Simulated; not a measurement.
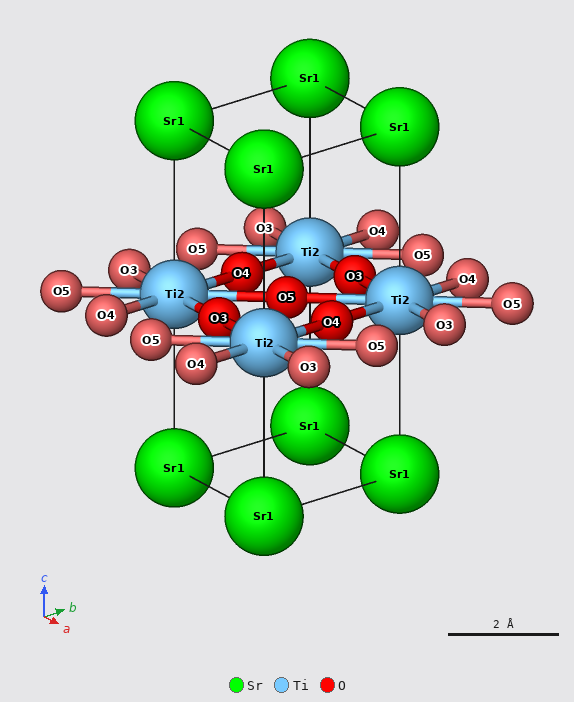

**Figure 1.** The structure as given in the input (ball-and-stick view of the cell of the calculation, seen slightly off an axis; neighbours outside the cell are drawn fainter; atoms are numbered from 1 in the order of the input).

# SrTiO$_{3}$: geometry relaxation (part 1 of 2)

System: SrTiO$_{3}$ (P6/mmm, 5 atoms in the cell).
Method: DFT PBE, scalar-relativistic, plane waves, PAW, no spin polarisation.

The structure was made by a generator, so it may or may not be a known phase. Figures and captions count atoms from 1; the log counts them from 0 in places.

Output:
```
Engine: dft, x86_64-unknown-linux-gnu
Pseudopotentials: kind: paw
Pseudopotential: Sr, paw, valence charge 10, recommended cutoff 420 eV (normal), Sr.paw
Pseudopotential: Ti, paw, valence charge 12, recommended cutoff 420 eV (normal), Ti.paw
Pseudopotential: O, paw, valence charge 6, recommended cutoff 420 eV (normal), O.paw
Functional definition: PBE
  parameter kappa = 0.804
  parameter beta = 0.06672455060314922
  exchange = pbe_x(kappa = kappa, mu = beta*pi^2/3)
  correlation = pbe_c(beta = beta)
Crystal: 5 atoms, lattice volume = 97.147 Å³
Basis set: ecut = 420 eV, 1899 PW (Γ), exchange–correlation on 60×60×90 points (8 copies of the dense FFT grid, shifted against one another)
Bands: 25, of which v1, the nominal top of the filled ones, is band 20 counted from 1 (19 counted from 0)
Symmetry: 24 space group operations
Space group: P6/mmm (ITA 191), of the structure as read, at distance tolerance 4.6e-5 Å
k-points: 76 of 864
Non-local potential: Sr, projectors of the file, l = 0: 3, l = 1: 2, l = 2: 2
Non-local potential: Ti, projectors of the file, l = 0: 3, l = 1: 2, l = 2: 3, l = 3: 1
Non-local potential: O, projectors of the file, l = 0: 2, l = 1: 2, l = 2: 1
PAW form: soft (Blöchl's): semilocal exchange-correlation on the pseudo side does not see the compensation charge
PAW one-centre angular grid: Sr, 110 points (default); XC on 64 Gauss nodes
PAW one-centre angular grid: Ti, 590 points (default); XC on 64 Gauss nodes
PAW one-centre angular grid: O, 110 points (default); XC on 64 Gauss nodes
Initial density: superposition of atomic densities (neutral atoms: chi_scale 0, normalization atom), corrected by the library's trained network
Initial wavefunctions: pseudopotential atomic-orbital guess
Functional: x = pbe(κ = 0.804, μ = 0.2195149727645171), c = pbe(β = 0.06672455060314922)
SCF iter   1: F=—  HF=-7742.140148 eV  |F-HF|=—  |Δ(HF+E_count)|=         —  Δρ=2.61e-2  dr2=1.27e0  ethr=1.77e-3  ⟨swp⟩=6.4  Hψ=9864  notcnv=0
preconditioner: auto → Kerker (q_TF=auto, 2.353 Å⁻¹)  [metal: Δε(μ)=0.013 eV  Ē_g=10.563 eV  σ=0.100 eV  W_gap=0.07  n_scr=22 (ndim 8)  ℏωp=20.6 eV  f_vac=0.002  D(μ)=1.81/eV (n_scr^D=8)]
SCF iter   2: F=—  HF=-7742.020868 eV  |F-HF|=—  |Δ(HF+E_count)|=   1.19e-1  Δρ=8.98e-3  dr2=1.97e-1  ethr=1.77e-3  ⟨swp⟩=2.0  Hψ=2707  notcnv=0  defer=16
SCF iter   3: F=—  HF=-7741.998644 eV  |F-HF|=—  |Δ(HF+E_count)|=   2.22e-2  Δρ=2.83e-3  dr2=1.60e-2  ethr=4.93e-4  ⟨swp⟩=2.1  Hψ=2114  notcnv=0  defer=18
SCF iter   4: F=—  HF=-7741.997900 eV  |F-HF|=—  |Δ(HF+E_count)|=   7.44e-4  Δρ=1.10e-3  dr2=1.50e-3  ethr=4.00e-5  ⟨swp⟩=1.6  Hψ=1918  notcnv=0  defer=18
SCF iter   5: F=—  HF=-7741.997897 eV  |F-HF|=—  |Δ(HF+E_count)|=   3.04e-6  Δρ=3.44e-4  dr2=2.60e-4  ethr=3.74e-6  ⟨swp⟩=2.2  Hψ=3007  notcnv=0  defer=18
SCF iter   6: F=—  HF=-7741.997932 eV  |F-HF|=—  |Δ(HF+E_count)|=   3.50e-5  Δρ=1.08e-4  dr2=2.55e-5  ethr=6.49e-7  ⟨swp⟩=1.9  Hψ=2235  notcnv=0  defer=18
SCF iter   7: F=—  HF=-7741.998017 eV  |F-HF|=—  |Δ(HF+E_count)|=   8.51e-5  Δρ=3.13e-5  dr2=2.06e-6  ethr=6.37e-8  ⟨swp⟩=1.9  Hψ=2511  notcnv=0  defer=24
SCF iter   8: F=—  HF=-7741.998017 eV  |F-HF|=—  |Δ(HF+E_count)|=   3.59e-7  Δρ=1.03e-5  dr2=1.60e-7  ethr=5.15e-9  ⟨swp⟩=2.0  Hψ=2345  notcnv=0  defer=24
SCF iter   9: F=-7741.998017 eV  HF=-7741.998017 eV  |F-HF|=3.51e-9  |Δ(HF+E_count)|=   5.35e-8  Δρ=2.41e-6  dr2=9.59e-9  ethr=2.50e-10  ⟨swp⟩=11.7  Hψ=14191  notcnv=0
SCF 1 converged in 9 iterations: F = -7741.998017 eV  dr2 = 9.59e-9
  greatest PAW one-centre occupation: 0.999 electrons in one spin orbital (limit 2), on the Ti atom at site 1 (counted from 0), in its partial waves of l = 0
relax step   1: F+E_penalty+E_count = -7741.99801733 eV  Δ(F+E_penalty+E_count) = +0.000e0 eV  max|allowed force component| = 4.237e-30 eV/Å  Δτ_max = 0.0000 Å  P = -0.017 GPa  Ω = 97.147 Å³  (9 SCF iters, dr2 threshold 1.00e-7 eV, accepted)
Crystal: 5 atoms, lattice volume = 97.552 Å³
Basis set: ecut = 420 eV, 1893 PW (Γ), exchange–correlation on 60×60×90 points (8 copies of the dense FFT grid, shifted against one another)
Initial density: handed on by an earlier stage of this run
Initial wavefunctions: those handed on with the density
iter 1 solved again at ethr=1.62e-5 eV; its pass at ethr=3.10e-3 eV (dr2=6.47e-3 eV) is discarded
SCF iter   1: F=—  HF=-7741.998919 eV  |F-HF|=—  |Δ(HF+E_count)|=         —  Δρ=1.85e-3  dr2=6.46e-3  ethr=1.62e-5  ⟨swp⟩=2.3  Hψ=10729  notcnv=0
preconditioner: auto → Kerker (q_TF=auto, 2.352 Å⁻¹)  [metal: Δε(μ)=0.015 eV  Ē_g=10.642 eV  σ=0.100 eV  W_gap=0.09  n_scr=22 (ndim 8)  ℏωp=20.6 eV  f_vac=0.006  D(μ)=3.02/eV (n_scr^D=22)]
SCF iter   2: F=—  HF=-7741.998373 eV  |F-HF|=—  |Δ(HF+E_count)|=   5.46e-4  Δρ=4.96e-4  dr2=6.94e-4  ethr=1.62e-5  ⟨swp⟩=1.4  Hψ=1930  notcnv=0
SCF iter   3: F=—  HF=-7741.998280 eV  |F-HF|=—  |Δ(HF+E_count)|=   9.29e-5  Δρ=1.77e-4  dr2=1.02e-4  ethr=1.73e-6  ⟨swp⟩=1.1  Hψ=1907  notcnv=0
SCF iter   4: F=—  HF=-7741.998341 eV  |F-HF|=—  |Δ(HF+E_count)|=   6.01e-5  Δρ=9.33e-5  dr2=1.08e-5  ethr=2.56e-7  ⟨swp⟩=1.4  Hψ=1955  notcnv=0
SCF iter   5: F=—  HF=-7741.998340 eV  |F-HF|=—  |Δ(HF+E_count)|=   5.10e-7  Δρ=1.62e-5  dr2=5.62e-7  ethr=2.69e-8  ⟨swp⟩=2.0  Hψ=2474  notcnv=0
SCF iter   6: F=-7741.998340 eV  HF=-7741.998340 eV  |F-HF|=3.94e-8  |Δ(HF+E_count)|=   1.36e-7  Δρ=7.52e-6  dr2=8.03e-8  ethr=1.25e-9  ⟨swp⟩=11.0  Hψ=14601  notcnv=0
SCF 2 converged in 6 iterations: F = -7741.998340 eV  dr2 = 8.03e-8
relax step   2: F+E_penalty+E_count = -7741.99834021 eV  Δ(F+E_penalty+E_count) = -3.229e-4 eV  max|allowed force component| = 2.033e-30 eV/Å  Δτ_max = 0.0000 Å  P = -0.048 GPa  Ω = 97.552 Å³  energy of the carried Pulay correction = -1.091e-3 eV  (6 SCF iters, dr2 threshold 5.00e-7 eV, accepted)
Crystal: 5 atoms, lattice volume = 97.976 Å³
Basis set: ecut = 420 eV, 1907 PW (Γ), exchange–correlation on 60×60×90 points (8 copies of the dense FFT grid, shifted against one another)
iter 1 solved again at ethr=3.03e-5 eV; its pass at ethr=3.10e-3 eV (dr2=1.21e-2 eV) is discarded
SCF iter   1: F=—  HF=-7741.998996 eV  |F-HF|=—  |Δ(HF+E_count)|=         —  Δρ=2.40e-3  dr2=1.19e-2  ethr=3.03e-5  ⟨swp⟩=1.1  Hψ=10808  notcnv=0
preconditioner: auto → Kerker (q_TF=auto, 2.350 Å⁻¹)  [metal: Δε(μ)=0.044 eV  Ē_g=10.630 eV  σ=0.100 eV  W_gap=0.24  n_scr=22 (ndim 8)  ℏωp=20.5 eV  f_vac=0.007  D(μ)=2.95/eV (n_scr^D=22)]
SCF iter   2: F=—  HF=-7741.997995 eV  |F-HF|=—  |Δ(HF+E_count)|=   1.00e-3  Δρ=6.63e-4  dr2=1.47e-3  ethr=2.97e-5  ⟨swp⟩=1.4  Hψ=1930  notcnv=0
SCF iter   3: F=—  HF=-7741.997821 eV  |F-HF|=—  |Δ(HF+E_count)|=   1.74e-4  Δρ=2.32e-4  dr2=2.04e-4  ethr=3.67e-6  ⟨swp⟩=1.1  Hψ=1909  notcnv=0
SCF iter   4: F=—  HF=-7741.997794 eV  |F-HF|=—  |Δ(HF+E_count)|=   2.71e-5  Δρ=8.67e-5  dr2=1.13e-5  ethr=5.09e-7  ⟨swp⟩=1.5  Hψ=1954  notcnv=0
SCF iter   5: F=—  HF=-7741.997856 eV  |F-HF|=—  |Δ(HF+E_count)|=   6.26e-5  Δρ=2.27e-5  dr2=9.01e-7  ethr=2.84e-8  ⟨swp⟩=2.3  Hψ=2831  notcnv=0
SCF iter   6: F=-7741.997857 eV  HF=-7741.997857 eV  |F-HF|=1.01e-8  |Δ(HF+E_count)|=   1.60e-7  Δρ=6.48e-6  dr2=5.83e-8  ethr=4.58e-10  ⟨swp⟩=11.5  Hψ=14858  notcnv=0
SCF 3 converged in 6 iterations: F = -7741.997857 eV  dr2 = 5.83e-8
relax step   3: F+E_penalty+E_count = -7741.99785655 eV  Δ(F+E_penalty+E_count) = +4.837e-4 eV  max|allowed force component| = 2.143e-30 eV/Å  Δτ_max = 0.0000 Å  P = +0.016 GPa  Ω = 97.976 Å³  energy of the carried Pulay correction = -2.288e-3 eV  (6 SCF iters, dr2 threshold 1.83e-7 eV, accepted)
Initial wavefunctions: pseudopotential atomic-orbital guess (no wavefunctions were taken with the density)
iter 1 solved again at ethr=1.27e-6 eV; its pass at ethr=3.10e-3 eV (dr2=5.10e-4 eV) is discarded
SCF iter   1: F=—  HF=-7742.000272 eV  |F-HF|=—  |Δ(HF+E_count)|=         —  Δρ=1.42e-4  dr2=1.89e-6  ethr=1.27e-6  ⟨swp⟩=3.0  Hψ=14733  notcnv=0
eigensolver tolerance schedule: the retry pair's looser diagonalisation over-reported the residual by 268.83 of it (diagonalisation noise at 0.12 of the residual, at the tolerance the schedule requests for it); recorded, not acted on — ethr = c·dr2/N_el stays at c = 1.0e-1
preconditioner: auto → Kerker (q_TF=auto, 2.350 Å⁻¹)  [metal: Δε(μ)=0.013 eV  Ē_g=10.623 eV  σ=0.100 eV  W_gap=0.07  n_scr=22 (ndim 8)  ℏωp=20.5 eV  f_vac=0.005  D(μ)=2.88/eV (n_scr^D=22)]
SCF iter   2: F=—  HF=-7742.000500 eV  |F-HF|=—  |Δ(HF+E_count)|=   2.28e-4  Δρ=6.99e-5  dr2=3.99e-7  ethr=4.72e-9  ⟨swp⟩=2.2  Hψ=3191  notcnv=0
SCF iter   3: F=—  HF=-7742.000554 eV  |F-HF|=—  |Δ(HF+E_count)|=   5.46e-5  Δρ=1.21e-5  dr2=3.21e-8  ethr=9.97e-10  ⟨swp⟩=2.0  Hψ=2976  notcnv=0
SCF iter   4: F=—  HF=-7742.000556 eV  |F-HF|=—  |Δ(HF+E_count)|=   1.34e-6  Δρ=1.36e-6  dr2=5.94e-9  ethr=8.04e-11  ⟨swp⟩=2.4  Hψ=2832  notcnv=0
SCF iter   5: F=—  HF=-7742.000556 eV  |F-HF|=—  |Δ(HF+E_count)|=  5.19e-10  Δρ=7.09e-7  dr2=1.19e-9  ethr=1.49e-11  ⟨swp⟩=1.9  Hψ=1975  notcnv=0
SCF iter   6: F=-7742.000556 eV  HF=-7742.000556 eV  |F-HF|=2.73e-12  |Δ(HF+E_count)|=   1.56e-9  Δρ=1.57e-7  dr2=4.34e-11  ethr=1.00e-12  ⟨swp⟩=6.0  Hψ=10915  notcnv=0
SCF 4 converged in 6 iterations: F = -7742.000556 eV  dr2 = 4.34e-11
relax step   4: F+E_penalty+E_count = -7742.00055555 eV  Δ(F+E_penalty+E_count) = -2.699e-3 eV  max|allowed force component| = 1.916e-30 eV/Å  Δτ_max = 0.0000 Å  P = +0.061 GPa  Ω = 97.976 Å³  stress off target by 1.11e-1 GPa  SCF on the basis re-selected at this cell (its energy is not comparable with the rows above)  (6 SCF iters)
basis re-selected at this cell: Δ(F+E_penalty+E_count) = -2.699e-3 eV, ΔP = +0.046 GPa vs the last step (what re-selecting the basis moved, of the pressure what is left beyond the Pulay correction that the steps carried, after the strain that the cell walked since its last selection, with what the two solves' SCF thresholds leave and, on support functions, any second-order correction that the steps lacked; it is no measure of the basis error at this ecutwfc). This SCF's stress stands 1.11e-1 GPa from its target on what of the cell is left free (relax.cell.stress_tol is 5.00e-2 GPa) and its largest allowed force component is 1.92e-30 eV/Å (relax.f_tol is 1.00e-2 eV/Å): not within both, so this SCF does not close the relaxation
Crystal: 5 atoms, lattice volume = 98.244 Å³
iter 1 solved again at ethr=3.18e-6 eV; its pass at ethr=3.10e-3 eV (dr2=1.27e-3 eV) is discarded
SCF iter   1: F=—  HF=-7742.000034 eV  |F-HF|=—  |Δ(HF+E_count)|=         —  Δρ=8.70e-4  dr2=1.26e-3  ethr=3.18e-6  ⟨swp⟩=2.0  Hψ=10582  notcnv=0
preconditioner: auto → Kerker (q_TF=auto, 2.349 Å⁻¹)  [metal: Δε(μ)=0.027 eV  Ē_g=10.626 eV  σ=0.100 eV  W_gap=0.15  n_scr=22 (ndim 8)  ℏωp=20.5 eV  f_vac=0.007  D(μ)=2.89/eV (n_scr^D=22)]
SCF iter   2: F=—  HF=-7741.999928 eV  |F-HF|=—  |Δ(HF+E_count)|=   1.06e-4  Δρ=2.30e-4  dr2=1.13e-4  ethr=3.15e-6  ⟨swp⟩=1.3  Hψ=1926  notcnv=0
SCF iter   3: F=—  HF=-7741.999911 eV  |F-HF|=—  |Δ(HF+E_count)|=   1.72e-5  Δρ=8.15e-5  dr2=1.43e-5  ethr=2.83e-7  ⟨swp⟩=1.1  Hψ=1907  notcnv=0
SCF iter   4: F=—  HF=-7741.999965 eV  |F-HF|=—  |Δ(HF+E_count)|=   5.42e-5  Δρ=4.03e-5  dr2=1.92e-6  ethr=3.57e-8  ⟨swp⟩=1.9  Hψ=2352  notcnv=0
SCF iter   5: F=—  HF=-7741.999965 eV  |F-HF|=—  |Δ(HF+E_count)|=   6.23e-8  Δρ=7.96e-6  dr2=1.34e-7  ethr=4.79e-9  ⟨swp⟩=2.1  Hψ=2552  notcnv=0
SCF iter   6: F=-7741.999965 eV  HF=-7741.999965 eV  |F-HF|=3.35e-9  |Δ(HF+E_count)|=   3.34e-8  Δρ=3.71e-6  dr2=1.18e-8  ethr=7.73e-11  ⟨swp⟩=9.2  Hψ=12769  notcnv=0
SCF 5 converged in 6 iterations: F = -7741.999965 eV  dr2 = 1.18e-8
relax step   5: F+E_penalty+E_count = -7741.99996487 eV  Δ(F+E_penalty+E_count) = +5.907e-4 eV  max|allowed force component| = 3.103e-30 eV/Å  Δτ_max = 0.0000 Å  P = -0.017 GPa  Ω = 98.244 Å³  energy of the carried Pulay correction = -6.805e-4 eV  (6 SCF iters, dr2 threshold 3.09e-8 eV, accepted)
iter 1 solved again at ethr=1.22e-6 eV; its pass at ethr=3.10e-3 eV (dr2=4.89e-4 eV) is discarded
SCF iter   1: F=—  HF=-7742.000587 eV  |F-HF|=—  |Δ(HF+E_count)|=         —  Δρ=3.78e-5  dr2=1.44e-7  ethr=1.22e-6  ⟨swp⟩=3.1  Hψ=14724  notcnv=0
eigensolver tolerance schedule: the retry pair's looser diagonalisation over-reported the residual by 3386.62 of it (diagonalisation noise at an unbounded share of the residual, at the tolerance the schedule requests for it); recorded, not acted on — ethr = c·dr2/N_el stays at c = 1.0e-1
preconditioner: auto → Kerker (q_TF=auto, 2.349 Å⁻¹)  [metal: Δε(μ)=0.020 eV  Ē_g=10.620 eV  σ=0.100 eV  W_gap=0.11  n_scr=22 (ndim 8)  ℏωp=20.5 eV  f_vac=0.006  D(μ)=2.85/eV (n_scr^D=22)]
SCF iter   2: F=—  HF=-7742.000652 eV  |F-HF|=—  |Δ(HF+E_count)|=   6.48e-5  Δρ=1.82e-5  dr2=2.64e-8  ethr=3.61e-10  ⟨swp⟩=3.1  Hψ=4130  notcnv=0
SCF iter   3: F=—  HF=-7742.000655 eV  |F-HF|=—  |Δ(HF+E_count)|=   3.50e-6  Δρ=4.00e-6  dr2=3.26e-9  ethr=6.61e-11  ⟨swp⟩=2.0  Hψ=2626  notcnv=0
SCF iter   4: F=—  HF=-7742.000655 eV  |F-HF|=—  |Δ(HF+E_count)|=   1.52e-7  Δρ=5.29e-7  dr2=7.27e-10  ethr=8.15e-12  ⟨swp⟩=2.2  Hψ=2651  notcnv=0
SCF iter   5: F=—  HF=-7742.000655 eV  |F-HF|=—  |Δ(HF+E_count)|=  1.47e-10  Δρ=2.58e-7  dr2=1.30e-10  ethr=1.82e-12  ⟨swp⟩=1.9  Hψ=2011  notcnv=0
SCF iter   6: F=-7742.000655 eV  HF=-7742.000655 eV  |F-HF|=3.64e-12  |Δ(HF+E_count)|=  3.24e-10  Δρ=6.06e-8  dr2=6.97e-12  ethr=1.00e-12  ⟨swp⟩=7.0  Hψ=9657  notcnv=0
SCF 6 converged in 6 iterations: F = -7742.000655 eV  dr2 = 6.97e-12
relax step   6: F+E_penalty+E_count = -7742.00065548 eV  Δ(F+E_penalty+E_count) = -6.906e-4 eV  max|allowed force component| = 1.670e-30 eV/Å  Δτ_max = 0.0000 Å  P = -0.012 GPa  Ω = 98.244 Å³  stress off target by 2.65e-2 GPa  SCF on the basis re-selected at this cell (its energy is not comparable with the rows above)  (6 SCF iters)
```

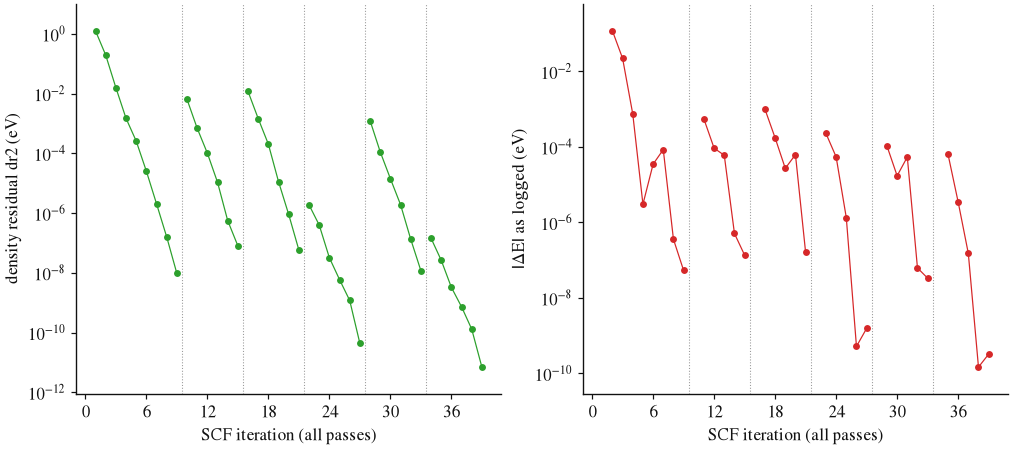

**Figure 2.** Convergence of the self-consistent field: density residual dr2 and size of the energy change against the SCF iteration. The dotted lines part the SCF passes of the relaxation: geometry steps, rejected trials and re-solves on a re-selected basis. The 6 passes take 6 to 9 iterations each, 39 in all.

Run time: the PBE cell relaxation behind this (5 atoms in its input) took 81 s of wall time on one thread of Intel Xeon at 2.7 GHz, with a peak memory of 0.5 GiB. The command was `dft run input.yaml --threads 1 --pin off --max-ram 2560MiB --backend cpu --events-out ev --progress --plain --runs-dir out`. The host was shared, and the program was a development build.
